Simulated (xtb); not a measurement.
Run report: C2H3F3S, geometry relaxation (part 1 of 3)

C2H3F3S, SMILES FC(F)(F)CS, computed with GFN2-xTB (xtb 6.7.1).

The geometry comes from this level: PBE0-D4/def2-TZVP.

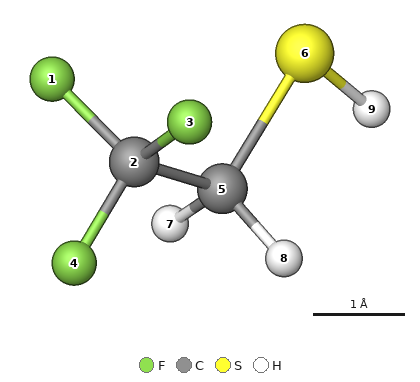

Fig. 1: The structure as given in the input (ball-and-stick view, seen at a tilt; atoms are numbered from 1 in the order of the input). Bond lengths as drawn: C–C 1.51 Å, C–F 1.34 Å, C–H 1.09 Å, C–S 1.81 Å and H–S 1.34 Å.

**The input (input.xyz)**
```
9
start
F      0.19460    -1.83240     0.56190
C      0.57940    -0.85350    -0.26170
F      1.84810    -0.55650     0.03170
F      0.56060    -1.34690    -1.50790
C     -0.32450     0.35140    -0.17810
S     -0.32690     1.03910     1.49900
H     -1.32390     0.02610    -0.46700
H      0.04470     1.08250    -0.89720
H     -1.16350     2.04410     1.20230
```

Run on 1 thread of Intel Xeon (Sapphire Rapids), 192 GiB of memory available, shared host.

Command:
```bash
xtb input.xyz --ohess vtight --parallel 1 > xtb.out
```

**Output**
```
* xtb version 6.7.1
   ID    Z sym.   atoms
    1    9 F      1, 3, 4
    2    6 C      2, 5
    3   16 S      6
    4    1 H      7-9

           -------------------------------------------------
          |                Calculation Setup                |
           -------------------------------------------------

          program call               : xtb input.xyz --ohess vtight --parallel 1
          coordinate file            : input.xyz
          omp threads                :                     1

           -------------------------------------------------
          |                 G F N 2 - x T B                 |
           -------------------------------------------------

      * Hamiltonian:
        H0-scaling (s, p, d)           1.850000    2.230000    2.230000
        zeta-weighting                 0.500000
      * Dispersion:
        s8                             2.700000
        a1                             0.520000
        a2                             5.000000
        s9                             5.000000
      * Repulsion:
        kExp                           1.500000    1.000000
        rExp                           1.000000
      * Coulomb:
        alpha                          2.000000
        third order                    shell-resolved
        anisotropic                    true
        a3                             3.000000
        a5                             4.000000
        cn-shift                       1.200000
        cn-exp                         4.000000
        max-rad                        5.000000

          ...................................................
          :                      SETUP                      :
          :.................................................:
          :  # basis functions                  33          :
          :  # atomic orbitals                  32          :
          :  # shells                           16          :
          :  # electrons                        38          :
          :  max. iterations                   250          :
          :  Hamiltonian                  GFN2-xTB          :
          :  restarted?                      false          :
          :  GBSA solvation                  false          :
          :  PC potential                    false          :
          :  electronic temp.          300.0000000     K    :
          :  accuracy                    1.0000000          :
          :  -> integral cutoff          0.2500000E+02      :
          :  -> integral neglect         0.1000000E-07      :
          :  -> SCF convergence          0.1000000E-05 Eh   :
          :  -> wf. convergence          0.1000000E-03 e    :
          :  Broyden damping             0.4000000          :
          :  net charge                          0          :
          :  unpaired electrons                  0          :
          ...................................................

 iter      E             dE          RMSdq      gap      omega  full diag
   1    -23.2843663 -0.232844E+02  0.529E+00    5.16       0.0  T
   2    -23.3467123 -0.623460E-01  0.294E+00    4.73       1.0  T
   3    -23.3490174 -0.230511E-02  0.126E+00    4.51       1.0  T
   4    -23.3498699 -0.852522E-03  0.296E-01    4.37       1.0  T
   5    -23.3498662  0.372410E-05  0.860E-02    4.38       1.0  T
   6    -23.3498861 -0.199769E-04  0.315E-02    4.39       1.1  T
   7    -23.3498863 -0.204532E-06  0.754E-03    4.39       4.4  T
   8    -23.3498864 -0.822711E-07  0.305E-03    4.39      10.9  T
   9    -23.3498864 -0.981639E-08  0.713E-04    4.39      46.7  T
  10    -23.3498864 -0.157769E-09  0.174E-04    4.39     191.6  T

   *** convergence criteria satisfied after 10 iterations ***

         #    Occupation            Energy/Eh            Energy/eV
      -------------------------------------------------------------
         1        2.0000           -0.8934872             -24.3130
       ...           ...                  ...                  ...
        13        2.0000           -0.5475964             -14.9009
        14        2.0000           -0.5465889             -14.8734
        15        2.0000           -0.5436354             -14.7931
        16        2.0000           -0.5389581             -14.6658
        17        2.0000           -0.5143074             -13.9950
        18        2.0000           -0.4961077             -13.4998
        19        2.0000           -0.4026817             -10.9575 (HOMO)
        20                         -0.2413654              -6.5679 (LUMO)
        21                         -0.1553433              -4.2271
        22                         -0.0596927              -1.6243
        23                         -0.0391440              -1.0652
        24                         -0.0232281              -0.6321
       ...                                ...                  ...
        32                          0.4886253              13.2962
      -------------------------------------------------------------
                  HL-Gap            0.1613162 Eh            4.3896 eV
             Fermi-level           -0.3220235 Eh           -8.7627 eV

 SCC (total)                   0 d,  0 h,  0 min,  0.006 sec
 SCC setup                      ...        0 min,  0.000 sec (  1.591%)
 Dispersion                     ...        0 min,  0.000 sec (  0.799%)
 classical contributions        ...        0 min,  0.000 sec (  0.299%)
 integral evaluation            ...        0 min,  0.001 sec ( 16.696%)
 iterations                     ...        0 min,  0.003 sec ( 47.256%)
 molecular gradient             ...        0 min,  0.002 sec ( 31.422%)
 printout                       ...        0 min,  0.000 sec (  1.764%)

         :::::::::::::::::::::::::::::::::::::::::::::::::::::
         ::                     SUMMARY                     ::
         :::::::::::::::::::::::::::::::::::::::::::::::::::::
         :: total energy             -23.251723473036 Eh    ::
         :: gradient norm              0.015094769446 Eh/a0 ::
         :: HOMO-LUMO gap              4.389637832375 eV    ::
         ::.................................................::
         :: SCC energy               -23.349884780265 Eh    ::
         :: -> isotropic ES            0.046776296681 Eh    ::
         :: -> anisotropic ES          0.002011375111 Eh    ::
         :: -> anisotropic XC         -0.014145618380 Eh    ::
         :: -> dispersion             -0.004897976520 Eh    ::
         :: repulsion energy           0.098161307229 Eh    ::
         :: add. restraining           0.000000000000 Eh    ::
         :: total charge              -0.000000000000 e     ::
         :::::::::::::::::::::::::::::::::::::::::::::::::::::

      -----------------------------------------------------------
     |                   =====================                   |
     |                        A N C O P T                        |
     |                   =====================                   |
     |               Approximate Normal Coordinate               |
     |                Rational Function Optimizer                |
      -----------------------------------------------------------
      -----------------------------------------------------------
     |                   =====================                   |
     |                        A N C O P T                        |
     |                   =====================                   |
     |               Approximate Normal Coordinate               |
     |                Rational Function Optimizer                |
      -----------------------------------------------------------

          ...................................................
          :                      SETUP                      :
          :.................................................:
          :   optimization level         verytight          :
          :   max. optcycles                   200          :
          :   ANC micro-cycles                  20          :
          :   degrees of freedom                21          :
          :.................................................:
          :   RF solver                   davidson          :
          :   write xtbopt.log                true          :
          :   linear?                        false          :
          :   energy convergence         0.1000000E-06 Eh   :
          :   grad. convergence          0.2000000E-03 Eh/α :
          :   maxmium RF displ.          1.0000000          :
          :   Hlow (freq-cutoff)         0.1000000E-01      :
          :   Hmax (freq-cutoff)         5.0000000          :
          :   S6 in model hess.         20.0000000          :
          ...................................................

generating ANC from exact Hessian ...
Using Lindh-Hessian (1995)
 Shifting diagonal of input Hessian by    3.6697878254084090E-003
 Lowest  eigenvalues of input Hessian
    0.000000    0.000000    0.000000    0.000000    0.000000    0.000000
    0.010000    0.018946    0.021556    0.031601    0.053664    0.070428
    0.076898    0.098007    0.132042    0.159385    0.255436    0.273053
 Highest eigenvalues
    0.855923    1.104208    1.107900    1.484874    1.747742    1.763662

........................................................................
.............................. CYCLE    1 ..............................
........................................................................

 iter      E             dE          RMSdq      gap      omega  full diag
   1    -23.3498864 -0.233499E+02  0.688E-05    4.39       0.0  T
   2    -23.3498864 -0.288551E-10  0.248E-05    4.39    1342.9  T
   3    -23.3498864 -0.185807E-11  0.136E-05    4.39    2448.2  T
     SCC iter.                  ...        0 min,  0.001 sec
     gradient                   ...        0 min,  0.002 sec
 * total energy  :   -23.2517235 Eh     change       -0.1149942E-09 Eh
   gradient norm :     0.0150949 Eh/α   predicted     0.0000000E+00 (-100.00%)
   displ. norm   :     0.0639549 α      lambda       -0.5779872E-03
   maximum displ.:     0.0484046 α      in ANC's #6, #11, #2, ...

........................................................................
.............................. CYCLE    2 ..............................
........................................................................

 iter      E             dE          RMSdq      gap      omega  full diag
   1    -23.3487585 -0.233488E+02  0.918E-02    4.36       0.0  T
   2    -23.3487601 -0.152919E-05  0.552E-02    4.36       1.0  T
   3    -23.3487603 -0.196635E-06  0.890E-03    4.36       3.7  T
   4    -23.3487604 -0.896038E-07  0.426E-03    4.36       7.8  T
   5    -23.3487604 -0.123551E-07  0.140E-03    4.36      23.9  T
   6    -23.3487604 -0.846754E-10  0.408E-04    4.36      81.7  T
   7    -23.3487604 -0.307143E-09  0.167E-04    4.36     200.1  T
     SCC iter.                  ...        0 min,  0.002 sec
     gradient                   ...        0 min,  0.002 sec
 * total energy  :   -23.2521018 Eh     change       -0.3783090E-03 Eh
   gradient norm :     0.0077231 Eh/α   predicted    -0.2901769E-03 ( -23.30%)
   displ. norm   :     0.0344228 α      lambda       -0.1287671E-03
   maximum displ.:     0.0226220 α      in ANC's #6, #2, #11, ...

........................................................................
.............................. CYCLE    3 ..............................
........................................................................

 iter      E             dE          RMSdq      gap      omega  full diag
   1    -23.3484734 -0.233485E+02  0.498E-02    4.33       0.0  T
   2    -23.3484743 -0.909419E-06  0.308E-02    4.34       1.1  T
   3    -23.3484744 -0.653231E-07  0.899E-03    4.34       3.7  T
   4    -23.3484745 -0.865789E-07  0.326E-03    4.34      10.2  T
   5    -23.3484745 -0.677691E-08  0.938E-04    4.34      35.5  T
   6    -23.3484745 -0.432301E-09  0.433E-04    4.34      77.0  T
     SCC iter.                  ...        0 min,  0.002 sec
     gradient                   ...        0 min,  0.002 sec
 * total energy  :   -23.2521767 Eh     change       -0.7489675E-04 Eh
   gradient norm :     0.0029419 Eh/α   predicted    -0.6446108E-04 ( -13.93%)
   displ. norm   :     0.0100985 α      lambda       -0.1459252E-04
   maximum displ.:     0.0048873 α      in ANC's #8, #4, #2, ...

........................................................................
.............................. CYCLE    4 ..............................
........................................................................

 iter      E             dE          RMSdq      gap      omega  full diag
   1    -23.3486512 -0.233487E+02  0.160E-02    4.32       0.0  T
   2    -23.3486514 -0.164587E-06  0.985E-03    4.32       3.4  T
   3    -23.3486514 -0.104930E-07  0.427E-03    4.32       7.8  T
   4    -23.3486514 -0.148976E-07  0.111E-03    4.32      30.1  T
   5    -23.3486514 -0.562604E-09  0.265E-04    4.32     125.6  T
   6    -23.3486514 -0.216467E-10  0.880E-05    4.32     378.7  T
     SCC iter.                  ...        0 min,  0.002 sec
     gradient                   ...        0 min,  0.002 sec
 * total energy  :   -23.2521863 Eh     change       -0.9601981E-05 Eh
   gradient norm :     0.0011399 Eh/α   predicted    -0.7298772E-05 ( -23.99%)
   displ. norm   :     0.0086031 α      lambda       -0.3701903E-05
   maximum displ.:     0.0049136 α      in ANC's #1, #8, #11, ...
```

The xtb run behind this (9 atoms in its input) needed 0.42 s (wall time) on one thread of Intel Xeon Platinum 8488C (Sapphire Rapids). The machine was shared with other jobs.
